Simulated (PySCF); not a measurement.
## Electronic structure of C5H7NOSi in real space

The calculation's input:

```
{"job": {"kind": "uv", "xc": "PBE0", "basis": "def2-SVPD", "nstates": 8, "ntriplets": 3}, "charge": 0, "multiplicity": 1}
C     -2.169984     0.711715    -0.309027
C     -1.330678     0.754679     0.917397
C     -0.133440     0.194653     1.067333
Si     0.812018    -0.797324    -0.208837
C      1.067944     0.168811    -1.792224
N      1.215773     0.769268    -2.756823
C      2.598261    -1.087364     0.447114
O      2.935582    -0.838004     1.574939
H     -3.121084     0.225707    -0.090438
H     -2.392509     1.725749    -0.640418
H     -1.675809     0.178543    -1.117202
H     -1.770911     1.304011     1.742894
H      0.366722     0.306657     2.022992
H      0.254170    -2.092112    -0.619083
H      3.339531    -1.517001    -0.260530
```

Run with:

```sh
OMP_NUM_THREADS=1 python probes_run.py task.json out
```

Geometry: GFN2-xTB.

Theory: PBE0/def2-SVPD, SCF density, gas phase (PySCF).

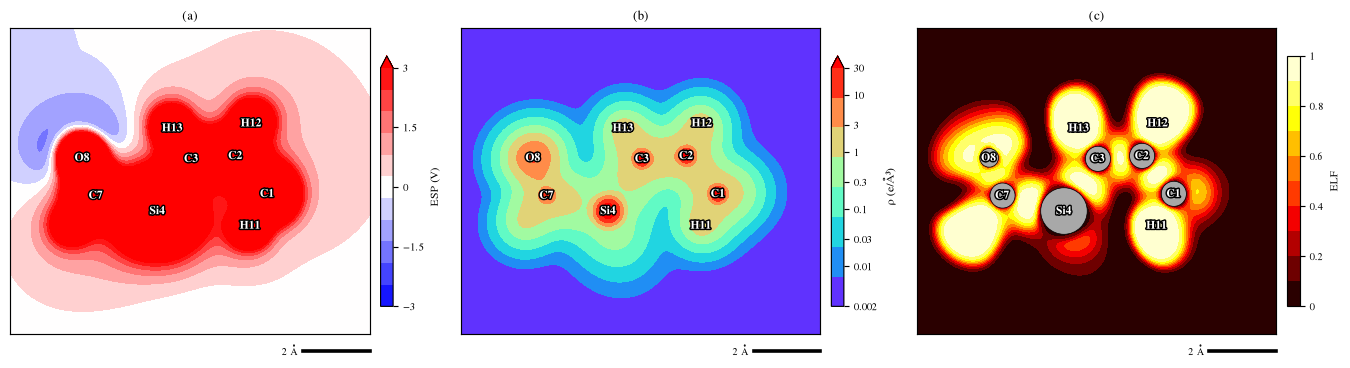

Figure 1. (a) electrostatic potential; (b) total electron density; (c) ELF on the plane of atoms C2, C1 and H11. Grey discs cover the atomic cores in the ELF map.

> Interpret the plot.

The section cuts through C, Si, O and H sites. C–O (1.20 Å): ρ is about 3.4 e/Å³ halfway; the ELF peaks at about 0.85 between the atoms (a multiple bond). C–C (1.33 Å): ρ is about 2.3 e/Å³ halfway; the ELF peaks at about 0.90 between the atoms; a multiple bond. C–Si (1.87 Å): ρ at the midpoint is about 0.96 e/Å³; the ELF peaks at about 0.95 between the atoms; a covalent bond. C–H (1.08 Å): ρ at the midpoint is about 2 e/Å³; the ELF climbs to about 1 towards the hydrogen, as it does in any bond to H: an ordinary covalent bond to hydrogen. C–C (1.49 Å): ρ is about 1.8 e/Å³ halfway; the ELF peaks at about 0.95 between the atoms (a covalent bond). The ELF also peaks beside O8, away from the bonds: lone-pair regions. In this plane, outside the dense part of the molecule, the potential is most negative (−1.4 V) near O8.

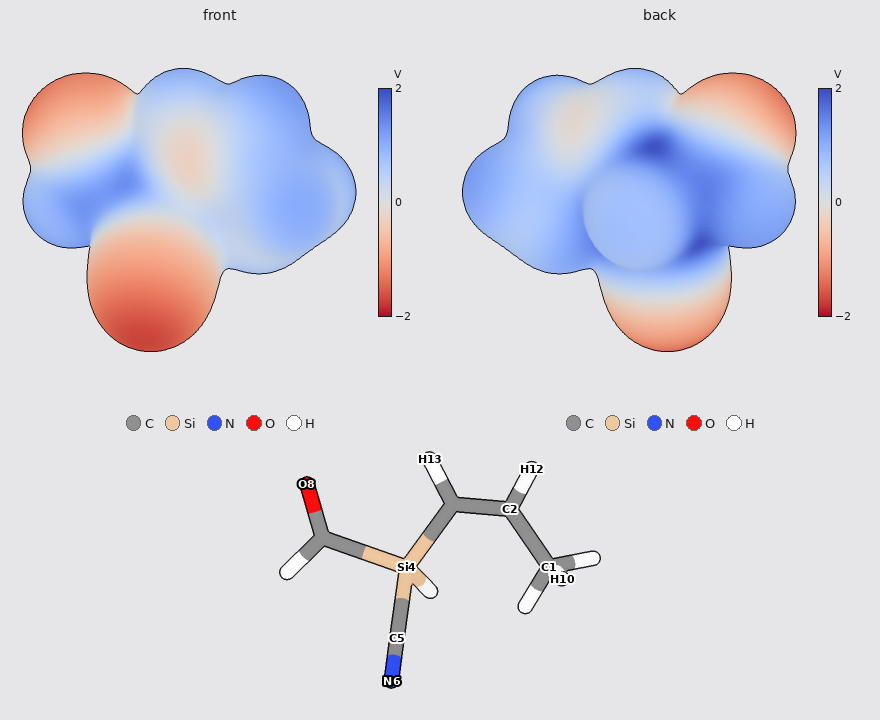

Figure 2. The molecular electrostatic potential painted on the density surface at 0.002 e/bohr³, seen from the front and from behind; red is negative and blue positive. The bare structure is drawn below in the same view.

> Describe the electrostatic potential map.

The most negative region (about −1.7 V) lies over N6, the most positive (about +1.8 V) over Si4. N6 is a likely acceptor of a hydrogen bond.

> How polar is the molecule by this calculation?

Its dipole moment is 3.34 D.

The TDDFT PBE0/def2-SVPD run behind this (15 atoms in its input) took 2.1 min of wall time on one thread of Intel Xeon at 2.5 GHz, with a peak memory of 0.85 GiB. The host was shared with other jobs.
